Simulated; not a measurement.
# SiGeO4: one candidate of a structure search, part 3 of 4

Aim: relax a trial structure of SiGeO4 and see where it ends.

DFT PBE, scalar-relativistic, plane waves, PAW. Earlier steps stand in the parts before.

### Step 4. Final relaxation

The end of the coarse run is made exact in the group found at a tolerance of 0.06 Å and reduced to its primitive cell.

Input file input.yaml:

```yaml
crystal:
  lattice:
    - [5.3010107058, 0.0, 0.0]
    - [0.0, 5.3010107058, 0.0]
    - [0.0, 0.0, 8.3626289548]
  atoms:
    - { symbol: Si, position: [0.5, 0.0, 0.0] }
    - { symbol: Si, position: [0.0, 0.5, 0.5] }
    - { symbol: Ge, position: [0.0, 0.0, 0.25] }
    - { symbol: Ge, position: [0.0, 0.0, 0.75] }
    - { symbol: O, position: [0.2828519915, 0.0, 0.1441161906] }
    - { symbol: O, position: [0.7171480085, 0.0, 0.1441161906] }
    - { symbol: O, position: [0.2828519915, 0.0, 0.8558838094] }
    - { symbol: O, position: [0.7171480085, 0.0, 0.8558838094] }
    - { symbol: O, position: [0.0, 0.2828519915, 0.3558838094] }
    - { symbol: O, position: [0.0, 0.7171480085, 0.3558838094] }
    - { symbol: O, position: [0.0, 0.2828519915, 0.6441161906] }
    - { symbol: O, position: [0.0, 0.7171480085, 0.6441161906] }
basis:
  ecutwfc: 420
kpoints:
  mp_grid: { grid: [6, 6, 4] }
hamiltonian:
  xc: pbe
scf:
  occupations: { method: gaussian, width: 0.02 }
output:
  forces: true
  stress: true
  eigenvalues: true
  write_density: true
  write_potential: true
  elf: true
  volumetric_format: npy
relax:
  adjacent_minimum: "off"
  f_tol: 0.01
  max_steps: 80
  cell: { stress_tol: 0.05 }
```

The run is started by

```sh
dft run input.yaml --threads 1 --pin off --max-ram 2560MiB --backend cpu --events-out ev --progress --plain --runs-dir out
```

Standard output:

```text
Warning: RAYON_NUM_THREADS=1 ignored (pool sized by the plan → 1); use --threads N
Engine: dft, aarch64-unknown-linux-gnu
Pseudopotentials: kind: paw
Pseudopotential: Si, paw, valence charge 4, recommended cutoff 420 eV (normal), Si.paw
Pseudopotential: Ge, paw, valence charge 14, recommended cutoff 420 eV (normal), Ge.paw
Pseudopotential: O, paw, valence charge 6, recommended cutoff 420 eV (normal), O.paw
Functional definition: PBE
  parameter kappa = 0.804
  parameter beta = 0.06672455060314922
  exchange = pbe_x(kappa = kappa, mu = beta*pi^2/3)
  correlation = pbe_c(beta = beta)
Crystal: 12 atoms, lattice volume = 234.996 Å³
Basis set: ecut = 420 eV, 4619 PW (Γ), exchange–correlation on 72×72×120 points (8 copies of the dense FFT grid, shifted against one another)
Bands: 54, of which v1, the nominal top of the filled ones, is band 42 counted from 1 (41 counted from 0)
Symmetry: 16 space group operations
Space group: P42/mmc (ITA 131), of the structure as read, at distance tolerance 6.2e-5 Å
k-points: 30 of 144
Non-local potential: Si, projectors of the file, l = 0: 2, l = 1: 2, l = 2: 2
Non-local potential: Ge, projectors of the file, l = 0: 2, l = 1: 2, l = 2: 3, l = 3: 1
Non-local potential: O, projectors of the file, l = 0: 2, l = 1: 2, l = 2: 1
PAW form: soft (Blöchl's): semilocal exchange-correlation on the pseudo side does not see the compensation charge
PAW one-centre angular grid: Si, 110 points (default); XC on 64 Gauss nodes
PAW one-centre angular grid: Ge, 590 points (default); XC on 64 Gauss nodes
PAW one-centre angular grid: O, 110 points (default); XC on 64 Gauss nodes
Initial density: superposition of atomic densities (neutral atoms: chi_scale 0, normalization atom), corrected by the library's trained network
Initial wavefunctions: pseudopotential atomic-orbital guess
Functional: x = pbe(κ = 0.804, μ = 0.2195149727645171), c = pbe(β = 0.06672455060314922)
SCF iter   1: F=—  HF=-14400.886810 eV  |F-HF|=—  |Δ(HF+E_count)|=         —  Δρ=3.39e-3  dr2=1.51e-2  ethr=1.77e-3  ⟨swp⟩=6.0  Hψ=6821  notcnv=0  defer=25
preconditioner: auto → Resta (q_TF=auto, 2.298 Å⁻¹)  ε∞=2.6  [insulator: Δε(μ)=1.712 eV  Ē_g=17.764 eV  σ=0.020 eV  W_gap=1.00  n_scr=46 (ndim 8)  ℏωp=22.2 eV  f_vac=0.385  D(μ)=0.00/eV (n_scr^D=0)  ε∞_Penn≈2.6  vacuum switching on, ρ_ref=2.3e-2 e/Å³]
SCF iter   2: F=—  HF=-14400.891930 eV  |F-HF|=—  |Δ(HF+E_count)|=   5.12e-3  Δρ=1.62e-3  dr2=2.96e-3  ethr=1.80e-5  ⟨swp⟩=2.4  Hψ=2955  notcnv=0  defer=181
SCF iter   3: F=—  HF=-14400.893338 eV  |F-HF|=—  |Δ(HF+E_count)|=   1.41e-3  Δρ=4.22e-4  dr2=3.88e-4  ethr=3.52e-6  ⟨swp⟩=2.0  Hψ=2334  notcnv=0  defer=181
SCF iter   4: F=—  HF=-14400.893370 eV  |F-HF|=—  |Δ(HF+E_count)|=   3.20e-5  Δρ=9.66e-5  dr2=2.88e-5  ethr=4.62e-7  ⟨swp⟩=2.5  Hψ=2671  notcnv=0  defer=181
SCF iter   5: F=—  HF=-14400.893290 eV  |F-HF|=—  |Δ(HF+E_count)|=   7.93e-5  Δρ=4.60e-5  dr2=3.89e-6  ethr=3.43e-8  ⟨swp⟩=2.2  Hψ=2697  notcnv=0  defer=181
SCF iter   6: F=—  HF=-14400.893291 eV  |F-HF|=—  |Δ(HF+E_count)|=   9.07e-7  Δρ=1.11e-5  dr2=2.74e-7  ethr=4.63e-9  ⟨swp⟩=2.3  Hψ=2474  notcnv=0  defer=181
SCF iter   7: F=-14400.893291 eV  HF=-14400.893291 eV  |F-HF|=2.96e-8  |Δ(HF+E_count)|=   3.28e-8  Δρ=4.40e-6  dr2=4.25e-8  ethr=1.19e-10  ⟨swp⟩=15.9  Hψ=12346  notcnv=0
SCF 1 converged in 7 iterations: F = -14400.893291 eV  dr2 = 4.25e-8
relax step   1: F+E_penalty+E_count = -14400.89329137 eV  Δ(F+E_penalty+E_count) = +0.000e0 eV  max|allowed force component| = 2.065e-2 eV/Å  Δτ_max = 0.0000 Å  P = +0.007 GPa  Ω = 234.996 Å³  (7 SCF iters, dr2 threshold 1.00e-7 eV, accepted)
Crystal: 12 atoms, lattice volume = 235.008 Å³
Initial density: handed on by an earlier stage of this run
Initial wavefunctions: those handed on with the density
iter 1 solved again at ethr=4.58e-8 eV; its pass at ethr=3.10e-3 eV (dr2=3.85e-5 eV) is discarded
SCF iter   1: F=—  HF=-14400.893550 eV  |F-HF|=—  |Δ(HF+E_count)|=         —  Δρ=1.62e-4  dr2=3.59e-5  ethr=4.58e-8  ⟨swp⟩=3.0  Hψ=6293  notcnv=0
preconditioner: auto → Resta (q_TF=auto, 2.298 Å⁻¹)  ε∞=2.6  [insulator: Δε(μ)=1.723 eV  Ē_g=17.793 eV  σ=0.020 eV  W_gap=1.00  n_scr=46 (ndim 8)  ℏωp=22.2 eV  f_vac=0.386  D(μ)=0.00/eV (n_scr^D=0)  ε∞_Penn≈2.6]
SCF iter   2: F=—  HF=-14400.893432 eV  |F-HF|=—  |Δ(HF+E_count)|=   1.19e-4  Δρ=7.94e-5  dr2=7.83e-6  ethr=4.27e-8  ⟨swp⟩=2.0  Hψ=2447  notcnv=0
SCF iter   3: F=—  HF=-14400.893459 eV  |F-HF|=—  |Δ(HF+E_count)|=   2.74e-5  Δρ=1.24e-5  dr2=3.86e-7  ethr=9.32e-9  ⟨swp⟩=2.3  Hψ=2369  notcnv=0
SCF iter   4: F=—  HF=-14400.893459 eV  |F-HF|=—  |Δ(HF+E_count)|=   4.17e-8  Δρ=5.74e-6  dr2=6.58e-8  ethr=4.59e-10  ⟨swp⟩=2.0  Hψ=2875  notcnv=0
SCF iter   5: F=-14400.893459 eV  HF=-14400.893459 eV  |F-HF|=5.80e-10  |Δ(HF+E_count)|=   1.97e-8  Δρ=2.20e-6  dr2=9.04e-9  ethr=3.17e-11  ⟨swp⟩=9.8  Hψ=10121  notcnv=0
the search or the solves at the SCF's close seem to have found levels that the self-consistency loop had missed (the run counts 1). By its estimate they hold under 1e-12 electrons; where the run keeps them, the occupations were computed again with them
SCF 2 converged in 5 iterations: F = -14400.893459 eV  dr2 = 9.04e-9
relax step   2: F+E_penalty+E_count = -14400.89345896 eV  Δ(F+E_penalty+E_count) = -1.676e-4 eV  max|allowed force component| = 1.639e-2 eV/Å  Δτ_max = 0.0007 Å  P = +0.010 GPa  Ω = 235.008 Å³  energy of the carried Pulay correction = -2.997e-5 eV  (5 SCF iters, dr2 threshold 2.66e-8 eV, accepted)
Crystal: 12 atoms, lattice volume = 235.004 Å³
iter 1 solved again at ethr=1.42e-7 eV; its pass at ethr=3.10e-3 eV (dr2=1.19e-4 eV) is discarded
SCF iter   1: F=—  HF=-14400.893749 eV  |F-HF|=—  |Δ(HF+E_count)|=         —  Δρ=2.92e-4  dr2=1.12e-4  ethr=1.42e-7  ⟨swp⟩=3.0  Hψ=6514  notcnv=0
preconditioner: auto → Resta (q_TF=auto, 2.298 Å⁻¹)  ε∞=2.6  [insulator: Δε(μ)=1.728 eV  Ē_g=17.791 eV  σ=0.020 eV  W_gap=1.00  n_scr=46 (ndim 8)  ℏωp=22.2 eV  f_vac=0.386  D(μ)=0.00/eV (n_scr^D=0)  ε∞_Penn≈2.6]
SCF iter   2: F=—  HF=-14400.893725 eV  |F-HF|=—  |Δ(HF+E_count)|=   2.41e-5  Δρ=1.43e-4  dr2=2.44e-5  ethr=1.33e-7  ⟨swp⟩=2.2  Hψ=2214  notcnv=0
SCF iter   3: F=—  HF=-14400.893597 eV  |F-HF|=—  |Δ(HF+E_count)|=   1.28e-4  Δρ=4.29e-5  dr2=3.34e-6  ethr=2.90e-8  ⟨swp⟩=2.0  Hψ=2510  notcnv=0
SCF iter   4: F=—  HF=-14400.893632 eV  |F-HF|=—  |Δ(HF+E_count)|=   3.50e-5  Δρ=9.67e-6  dr2=2.54e-7  ethr=3.97e-9  ⟨swp⟩=2.0  Hψ=2880  notcnv=0
SCF iter   5: F=—  HF=-14400.893632 eV  |F-HF|=—  |Δ(HF+E_count)|=   6.34e-8  Δρ=3.00e-6  dr2=2.13e-8  ethr=3.02e-10  ⟨swp⟩=2.2  Hψ=2249  notcnv=0
SCF iter   6: F=-14400.893632 eV  HF=-14400.893632 eV  |F-HF|=1.25e-9  |Δ(HF+E_count)|=   1.20e-8  Δρ=6.81e-7  dr2=1.06e-9  ethr=2.00e-11  ⟨swp⟩=8.9  Hψ=9300  notcnv=0
SCF 3 converged in 6 iterations: F = -14400.893632 eV  dr2 = 1.06e-9
relax step   3: F+E_penalty+E_count = -14400.89363228 eV  Δ(F+E_penalty+E_count) = -1.733e-4 eV  max|allowed force component| = 1.176e-2 eV/Å  Δτ_max = 0.0018 Å  P = +0.013 GPa  Ω = 235.004 Å³  energy of the carried Pulay correction = -2.027e-5 eV  (6 SCF iters, dr2 threshold 1.68e-8 eV, accepted)
[... 9 lines left out ...]
relax step   4: F+E_penalty+E_count = -14400.89366711 eV  Δ(F+E_penalty+E_count) = -3.483e-5 eV  max|allowed force component| = 5.705e-3 eV/Å  Δτ_max = 0.0011 Å  P = +0.008 GPa  Ω = 235.006 Å³  energy of the carried Pulay correction = -2.667e-5 eV  (5 SCF iters, dr2 threshold 8.65e-9 eV, accepted)
Initial wavefunctions: pseudopotential atomic-orbital guess (no wavefunctions were taken with the density)
iter 1 solved again at ethr=5.83e-7 eV; its pass at ethr=3.10e-3 eV (dr2=4.90e-4 eV) is discarded
SCF iter   1: F=—  HF=-14400.892427 eV  |F-HF|=—  |Δ(HF+E_count)|=         —  Δρ=1.17e-4  dr2=1.37e-6  ethr=5.83e-7  ⟨swp⟩=3.7  Hψ=11247  notcnv=0
preconditioner: auto → Resta (q_TF=auto, 2.298 Å⁻¹)  ε∞=2.6  [insulator: Δε(μ)=1.724 eV  Ē_g=17.779 eV  σ=0.020 eV  W_gap=1.00  n_scr=46 (ndim 8)  ℏωp=22.2 eV  f_vac=0.385  D(μ)=0.00/eV (n_scr^D=0)  ε∞_Penn≈2.6]
SCF iter   2: F=—  HF=-14400.893315 eV  |F-HF|=—  |Δ(HF+E_count)|=   8.88e-4  Δρ=5.92e-5  dr2=3.23e-7  ethr=1.63e-9  ⟨swp⟩=3.0  Hψ=3265  notcnv=0
SCF iter   3: F=—  HF=-14400.893663 eV  |F-HF|=—  |Δ(HF+E_count)|=   3.48e-4  Δρ=2.60e-5  dr2=6.33e-8  ethr=3.84e-10  ⟨swp⟩=3.0  Hψ=3256  notcnv=0
SCF iter   4: F=—  HF=-14400.893772 eV  |F-HF|=—  |Δ(HF+E_count)|=   1.09e-4  Δρ=8.30e-6  dr2=1.90e-8  ethr=7.54e-11  ⟨swp⟩=3.0  Hψ=3192  notcnv=0
SCF iter   5: F=—  HF=-14400.893792 eV  |F-HF|=—  |Δ(HF+E_count)|=   1.93e-5  Δρ=7.19e-7  dr2=1.92e-9  ethr=2.26e-11  ⟨swp⟩=2.6  Hψ=2690  notcnv=0
SCF iter   6: F=—  HF=-14400.893792 eV  |F-HF|=—  |Δ(HF+E_count)|=   1.72e-8  Δρ=3.66e-7  dr2=5.71e-10  ethr=2.28e-12  ⟨swp⟩=2.0  Hψ=2726  notcnv=0
SCF iter   7: F=-14400.893792 eV  HF=-14400.893792 eV  |F-HF|=4.00e-11  |Δ(HF+E_count)|=  1.60e-10  Δρ=1.20e-7  dr2=5.00e-11  ethr=1.00e-12  ⟨swp⟩=4.5  Hψ=8159  notcnv=0
SCF 5 converged in 7 iterations: F = -14400.893792 eV  dr2 = 5.00e-11
relax step   5: F+E_penalty+E_count = -14400.89379170 eV  Δ(F+E_penalty+E_count) = -1.246e-4 eV  max|allowed force component| = 5.744e-3 eV/Å  Δτ_max = 0.0000 Å  P = +0.008 GPa  Ω = 235.006 Å³  stress off target by 9.16e-3 GPa  SCF on the basis re-selected at this cell (its energy is not comparable with the rows above)  (7 SCF iters)
basis re-selected at this cell: Δ(F+E_penalty+E_count) = -1.246e-4 eV, ΔP = +0.000 GPa vs the last step (what re-selecting the basis moved, of the pressure what is left beyond the Pulay correction that the steps carried, after the strain that the cell walked since its last selection, with what the two solves' SCF thresholds leave and, on support functions, any second-order correction that the steps lacked; it is no measure of the basis error at this ecutwfc). This SCF's stress stands 9.16e-3 GPa from its target on what of the cell is left free (relax.cell.stress_tol is 5.00e-2 GPa) and its largest allowed force component is 5.74e-3 eV/Å (relax.f_tol is 1.00e-2 eV/Å): within both
WARN: The input density's exchange-correlation potential varies sharply where the density is thin. Do not read a vacuum level from v_tot or v_xc, or from such a field of the output density. On a cell that repeats whose density bears no net charge and no dipole along the vacuum's axis use v_es (v_loc + v_h of the components); under efield.dipole_correction with no amplitude use v_es + v_field, which holds any external_charges[].barrier, or the levels of the report's work_function block, which leave it out; under a non-zero efield.amplitude the vacuum is tilted and has no level; on a cell that repeats and bears such a dipole with no correction it is tilted too, and efield.dipole_correction with no amplitude gives each side of its ramp a level where efield: is served; in a cell that repeats whose density bears a net charge (total_charge, or a fill off its count) it is curved and has none; of a slab under crystal.periodic whose density bears no net charge use v_es, which has a level on each side, short of where the two are joined; of another it falls or rises all the way out and has none; of a slab beside external_charges read slab_vacuum_level instead, which it has where they leave it neutral. The grid or the basis barely resolves most such structure, and the values can differ between equally converged runs; as a rule a tighter scf.convergence.dr2_threshold does not remove it. Where the density itself ripples (under the LDA too) a higher basis.ecutwfc lessens it. The files hold the spikes' plane waves up to the density's cutoff. Files: v_tot and the like, and their columns of v_z.tsv (output.write_potential); v_xc and the like, and their columns of v_comp_z.tsv (output.write_potential_components); where files of the output density stand in their place, no point of their own thin density is over the threshold below, and this is of outcome.potential() and, of a run that writes arrays (npy), the arrays of these names. Measured: with its Gaussian average of σ = 0.25 Å subtracted twice, the exchange-correlation potential is over 0.1 eV at 274 of the grid points where the equally averaged density (valence and model cores) is under 1e-3 e/Å³, and 1.36 eV at the most among them, at an averaged density of 8.1e-4 e/Å³. See output.write_potential in the manual, Limitations
SCF converged after 7 iterations
Free energy (F): -14400.893792 eV
Harris-Foulkes:  -14400.893792 eV  (|F-HF|=4.00e-11)
Internal energy: -14400.893792 eV  (E = F + TS)
E sigma→0 (E₀):  -14400.893792 eV
Fermi energy:    1.984030 eV
--- Per-component energies (eV) ---
  E_band       = -865.711142
  E_kinetic    = 1722.204297
  E_local      = -12842.716494  (includes V_loc(G=0)·N_el)
  E_nonlocal   = 1284.893968
  E_hartree    = 5443.355326
  E_xc         = -846.123071
  E_vxc        = -969.479577  (∫ρ·V_xc dr)
  E_paw        = -6350.395191  (= ΣΔE_a)
  E_vpaw       = -947.343999  (= ΣTr[D̂ρ^β])
  E_aug_tail   = 0.020645  (compensation charges beyond the density's cutoff)
  E_ewald      = -2812.133270
  E_smearing   = -0.000000  (= −TS)
  E_closure    = 0.000000  (closes the sum)
  Σ components = -14400.893792   (vs F -14400.893792, Δ=0.00e0)
--- Forces (eV/Å), atoms counted from 1 ---
  atom   1  Si    -0.00000000    -0.00000000     0.00000000
  atom   2  Si     0.00000000     0.00000000     0.00000000
  atom   3  Ge     0.00000000     0.00000000     0.00000000
  atom   4  Ge     0.00000000     0.00000000    -0.00000000
  atom   5  O      0.00574381     0.00000000    -0.00095653
  atom   6  O     -0.00574381     0.00000000    -0.00095653
  atom   7  O      0.00574381     0.00000000     0.00095653
  atom   8  O     -0.00574381    -0.00000000     0.00095653
  atom   9  O     -0.00000000     0.00574381     0.00095653
  atom  10  O     -0.00000000    -0.00574381     0.00095653
  atom  11  O      0.00000000     0.00574381    -0.00095653
  atom  12  O      0.00000000    -0.00574381    -0.00095653
  max |Σ_I F_I| component: 4.51e-17 eV/Å
--- Stress (GPa, compression-positive) ---
        0.007877       0.000000       0.000000
        0.000000       0.007877       0.000000
        0.000000       0.000000       0.009160
  P = ⅓ Tr σ = 0.0083 GPa (0.083 kbar)
--- Band table (eV; the first three rows and the last of 30) ---
  k-point 0: bands = ["-23.3636", "-23.3523", "-23.2705", "-23.2705", "-23.2618", "-23.2618", "-23.0475", "-23.0453", "-23.0282", "-23.0281", "-18.8225", "-17.9112", "-17.8217", "-16.6967", "-16.6967", "-16.5821", "-15.9404", "-15.9404", "-9.9288", "-8.3396", "-6.7115", "-5.2574", "-5.2574", "-5.1344", "-3.6575", "-3.6575", "-3.1980", "-2.7233", "-2.5801", "-2.5801", "-1.4524", "-1.0864", "-1.0864", "-0.7433", "-0.6255", "-0.5931", "-0.4730", "0.0273", "0.0273", "0.2208", "1.0927", "1.0927", "2.8485", "5.2306", "5.9186", "6.0287", "6.0287", "6.6388", "8.0333", "8.3642", "8.9745", "9.3197", "9.9045", "9.9045"]
  k-point 1: bands = ["-23.3620", "-23.3540", "-23.2704", "-23.2704", "-23.2619", "-23.2619", "-23.0472", "-23.0456", "-23.0282", "-23.0281", "-18.7563", "-18.2590", "-17.4300", "-16.7011", "-16.6965", "-16.6965", "-15.9406", "-15.9406", "-9.7550", "-8.6931", "-6.3559", "-5.3024", "-5.2330", "-5.2330", "-3.7710", "-3.7710", "-3.1320", "-2.7938", "-2.4235", "-2.4235", "-1.3980", "-1.1547", "-1.1547", "-0.9962", "-0.6036", "-0.5096", "-0.3527", "0.0277", "0.0277", "0.1459", "1.0814", "1.0814", "3.1199", "4.6273", "6.0754", "6.0754", "6.3950", "6.7068", "8.1167", "8.3456", "8.7102", "9.0654", "9.9767", "9.9767"]
  k-point 2: bands = ["-23.3580", "-23.3580", "-23.2702", "-23.2702", "-23.2620", "-23.2620", "-23.0464", "-23.0464", "-23.0282", "-23.0282", "-18.5631", "-18.5631", "-17.0146", "-17.0146", "-16.6964", "-16.6964", "-15.9408", "-15.9408", "-9.2906", "-9.2906", "-5.7589", "-5.7589", "-5.2069", "-5.2069", "-3.8700", "-3.8700", "-2.9661", "-2.9661", "-2.2700", "-2.2700", "-1.2403", "-1.2403", "-1.2367", "-1.2367", "-0.5786", "-0.5786", "-0.0607", "-0.0607", "0.0281", "0.0281", "1.0702", "1.0702", "3.7941", "3.7941", "6.1228", "6.1228", "6.7484", "6.7484", "8.2671", "8.2671", "8.6592", "8.6592", "10.1380", "10.1380"]
  k-point 29: bands = ["-23.3482", "-23.3482", "-23.2787", "-23.2787", "-23.2664", "-23.2664", "-23.0455", "-23.0455", "-23.0283", "-23.0283", "-17.9526", "-17.9526", "-17.6776", "-17.6776", "-16.8266", "-16.8266", "-16.0320", "-16.0320", "-7.2940", "-7.2940", "-7.2221", "-7.2221", "-5.4750", "-5.4750", "-3.2928", "-3.2928", "-2.7536", "-2.7536", "-2.2666", "-2.2666", "-1.6300", "-1.6300", "-1.5464", "-1.5464", "-1.0961", "-1.0961", "-0.5334", "-0.5334", "-0.1227", "-0.1227", "0.4142", "0.4142", "5.6319", "5.6319", "5.7870", "5.7870", "7.1620", "7.1620", "8.3952", "8.3952", "9.6221", "9.6221", "9.7004", "9.7004"]
--- Relaxed structure (4 steps of the walk, 4 accepted, 1 SCFs on fresh bases) ---
  F+E_penalty+E_count = -14400.89379170 eV   max|allowed force component| = 5.744e-3 eV/Å   (the final SCF, on the basis selected at the relaxed cell)
  cell:  # Å, volume = 235.0063 Å³
    - [5.307620702860261, 3.722444987834143e-34, 0.0]
    - [4.1360499864823815e-35, 5.307620702860261, 0.0]
    - [0.0, 0.0, 8.342181908860125]
  atoms:
    - { symbol: Si, position: [0.5, -1.6511330148263714e-21, -3.598468321828139e-37] }
    - { symbol: Si, position: [6.790950302914924e-21, 0.5, 0.5] }
    - { symbol: Ge, position: [6.790950302914921e-21, -1.6511330148263739e-21, 0.25] }
    - { symbol: Ge, position: [6.790950302914923e-21, -1.6511330148263739e-21, 0.75] }
    - { symbol: O, position: [0.28306077125792667, -1.6511330148263713e-21, 0.14451460270096597] }
    - { symbol: O, position: [0.7169392287420734, -1.6511330148263746e-21, 0.14451460270096597] }
    - { symbol: O, position: [0.28306077125792667, -1.6511330148263763e-21, 0.8554853972990343] }
    - { symbol: O, position: [0.7169392287420734, -1.6511330148263705e-21, 0.8554853972990343] }
    - { symbol: O, position: [6.790950302914933e-21, 0.28306077125792667, 0.355485397299034] }
    - { symbol: O, position: [6.790950302914927e-21, 0.7169392287420734, 0.355485397299034] }
    - { symbol: O, position: [6.790950302914915e-21, 0.28306077125792667, 0.6445146027009659] }
    - { symbol: O, position: [6.790950302914918e-21, 0.7169392287420734, 0.6445146027009659] }
```

Run time: 93 s. Hardware: 1 thread of Arm Neoverse V2, shared host; peak memory 0.61 GiB.

Step by step:

```
step  energy from step 1 (eV/cell)  largest force component (eV/Å)  pressure (GPa)  volume (Å³)
   1                        0.0000                          0.0206            0.01       235.00
   2                       -0.0002                          0.0164            0.01       235.01
   3                       -0.0003                          0.0118            0.01       235.00
   4                       -0.0004                          0.0057            0.01       235.01
   5                       -0.0005                          0.0057            0.01       235.01
```

Step 1 is the start. Step 5 repeats the geometry before it on a plane-wave basis chosen anew for that cell, so its energy need not be comparable with the rows above.

|  | before | after | change |
| --- | --- | --- | --- |
| a (Å) | 5.301 | 5.308 | +0.1 % |
| b (Å) | 5.301 | 5.308 | +0.1 % |
| c (Å) | 8.363 | 8.342 | -0.2 % |
| volume (Å³/atom) | 19.58 | 19.58 | 0.0 % |
| shortest distance (Å) | 1.667 | 1.667 | 0.0 % |
| space group (0.01 Å) | P4_2/mmc | P4_2/mmc | same |

The run keeps the 16 symmetry operations of the start, so it could not have lowered the symmetry.

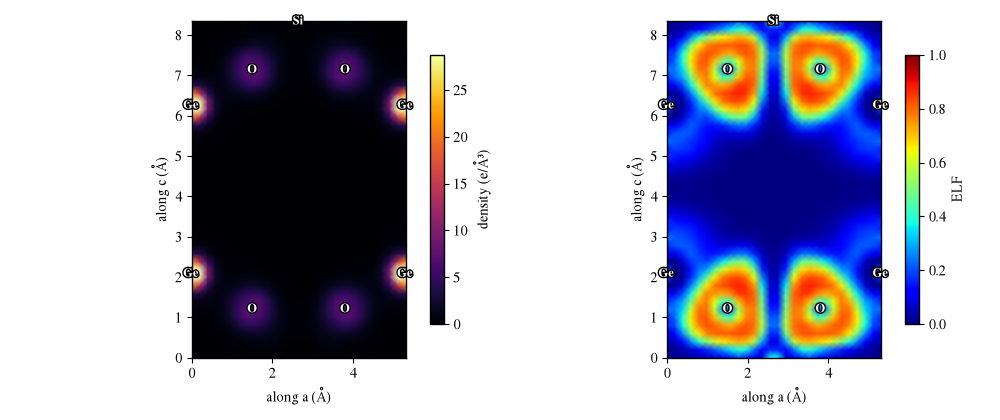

Density (left) and ELF (right) in a lattice plane of the grid's cell (edges 5.31 and 8.34 Å, at 1.000 of the third edge), which holds Si and Ge and O. Only atoms in the plane are labelled; the density scale stops at 28.74 e/Å³. Both are smooth fields of the valence electrons: close to the nuclei they are not physical.

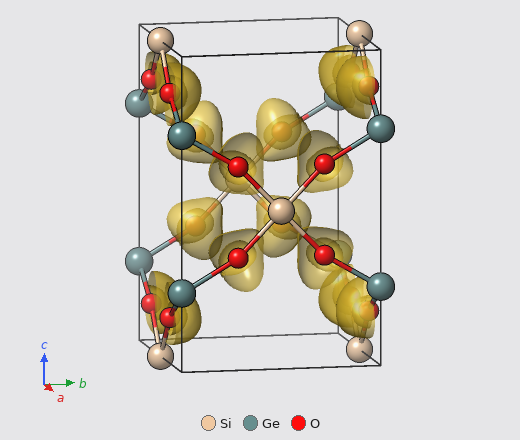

Surface of ELF = 0.77, drawn in one cell.

Maxima of ELF outside the ion cores: 0.88 beside O, off the lines to its neighbours, 0.6 Å from O; 0.83 on the O–Si line, 0.7 Å from O.

(Part 3 of 4 ends here.)
